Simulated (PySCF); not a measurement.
# NMR shielding calculation, with input and output: C4H7NO

C4H7NO, SMILES C=CC(=O)NC, computed with GIAO PBE0/pcSseg-1 NMR shielding, non-relativistic, gas phase (PySCF 2.14.0).

The geometry comes from this level: GFN2-xTB. Figures and captions count atoms from 1; the log counts them from 0 in places.

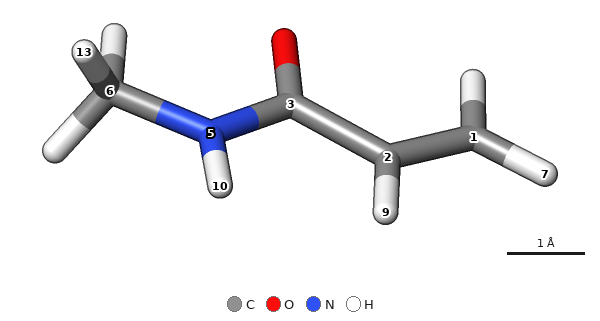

**Figure 1.** The structure as given in the input (stick view, seen at a tilt; atoms are numbered from 1 in the order of the input).

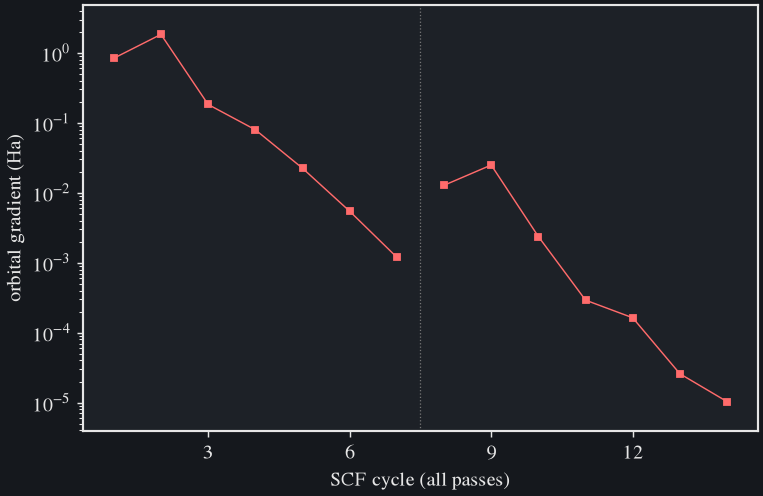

**Figure 2.** Convergence of the self-consistent field: orbital gradient against the SCF cycle. The dotted line marks the change from a coarse to the final integration grid. The first 7 cycles use a coarse grid, the final grid takes over at cycle 8, and the field converges after 14 cycles in all.

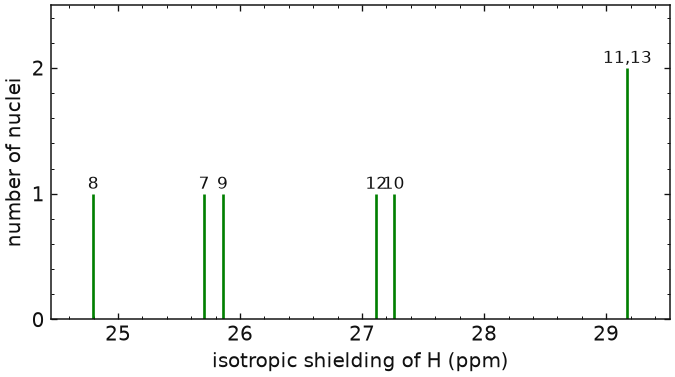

**Figure 3.** Isotropic shieldings of the hydrogen nuclei in this fixed geometry, labelled by atom number; shielding grows to the right, so chemical shift grows to the left. The least shielded is H8 (24.8 ppm), the most shielded H13 (29.2 ppm).

The input that produced these results follows, with the program's output.

Input:
```
{"job": {"kind": "nmr", "xc": "PBE0", "basis": "pcSseg-1", "pop": false}, "charge": 0, "multiplicity": 1}
C      2.545874     0.542006     0.255187
C      1.480744    -0.234005     0.128197
C      0.119182     0.351268     0.022396
O     -0.101338     1.546405     0.043996
N     -0.866807    -0.573211    -0.102089
C     -2.256458    -0.211548    -0.219275
H      3.545984     0.151385     0.334228
H      2.424440     1.612637     0.282374
H      1.559665    -1.312364     0.096978
H     -0.635733    -1.553326    -0.115222
H     -2.672260    -0.565001    -1.165271
H     -2.309843     0.875590    -0.184570
H     -2.837837    -0.629349     0.605342
```

The first line tells a small driver script what to run in PySCF; the rest is the geometry in Å.

Command:
```bash
OMP_NUM_THREADS=1 python <driver script> task.json out
```

Output:
```
coarse grid: 10832 points
cycle   1  E = -286.0549876867  dE =  9.105e-01  |g| = 8.390e-01  |ddm| = 3.160e+00
cycle   2  E = -285.5091498969  dE =  5.458e-01  |g| = 1.839e+00  |ddm| = 2.758e+00
cycle   3  E = -286.1913259836  dE = -6.822e-01  |g| = 1.830e-01  |ddm| = 2.181e+00
cycle   4  E = -286.1979472762  dE = -6.621e-03  |g| = 7.969e-02  |ddm| = 1.874e-01
cycle   5  E = -286.1991875391  dE = -1.240e-03  |g| = 2.244e-02  |ddm| = 5.683e-02
cycle   6  E = -286.1992947705  dE = -1.072e-04  |g| = 5.446e-03  |ddm| = 1.845e-02
cycle   7  E = -286.1993009967  dE = -6.226e-06  |g| = 1.197e-03  |ddm| = 4.311e-03
final grid: 104640 points
cycle   8  E = -286.2428303368  dE = -1.137e-05  |g| = 1.280e-02  |ddm| = 2.466e-02
cycle   9  E = -286.2427434580  dE =  8.688e-05  |g| = 2.493e-02  |ddm| = 2.828e-02
cycle  10  E = -286.2428621685  dE = -1.187e-04  |g| = 2.367e-03  |ddm| = 2.042e-02
cycle  11  E = -286.2428634136  dE = -1.245e-06  |g| = 2.917e-04  |ddm| = 1.831e-03
cycle  12  E = -286.2428634282  dE = -1.459e-08  |g| = 1.632e-04  |ddm| = 3.795e-04
cycle  13  E = -286.2428634350  dE = -6.803e-09  |g| = 2.584e-05  |ddm| = 1.401e-04
cycle  14  E = -286.2428634352  dE = -1.312e-10  |g| = 1.033e-05  |ddm| = 2.719e-05
converged SCF energy = -286.2428634352

GIAO shielding tensors (ppm)
atom      isotropic    diamagn.    paramagn.     s11        s22        s33       span
  0 C       49.846     252.348    -202.502    -72.992     46.138    176.391    249.382
  1 C       49.930     258.423    -208.493    -63.132     72.630    140.293    203.425
  2 C       21.791     247.035    -225.244    -67.397     37.682     95.088    162.485
  3 O      -27.828     402.654    -430.483   -317.862   -162.938    397.315    715.177
  4 N      143.974     329.259    -185.285     57.619    158.896    215.407    157.787
  5 C      160.544     243.980     -83.435    132.446    162.524    186.663     54.218
  6 H       25.705      28.225      -2.520     22.963     25.502     28.650      5.687
  7 H       24.796      30.616      -5.820     21.690     23.822     28.877      7.187
  8 H       25.856      32.904      -7.049     23.302     24.321     29.945      6.644
  9 H       27.258      35.910      -8.652     20.572     29.552     31.650     11.078
 10 H       29.173      28.103       1.071     23.815     27.385     36.319     12.504
 11 H       27.116      29.099      -1.982     22.622     27.738     30.990      8.369
 12 H       29.175      28.107       1.068     23.817     27.390     36.318     12.501
```

Summary:

```csv
quantity,value
outcome,converged
total energy,−286.242863 hartree
HOMO,−7.34 eV
LUMO,−0.91 eV
dipole moment,3.60 D
"isotropic shielding, C",21.8 to 160.5 ppm
"isotropic shielding, O",−27.8 ppm
"isotropic shielding, N",144.0 ppm
"isotropic shielding, H",24.8 to 29.2 ppm
hardware,"1 CPU thread, shared host"
wall time,8.1 s
peak memory,0.65 GiB
```

Hardware used: one thread of Intel Xeon 6975P-C. The machine was shared with other jobs.
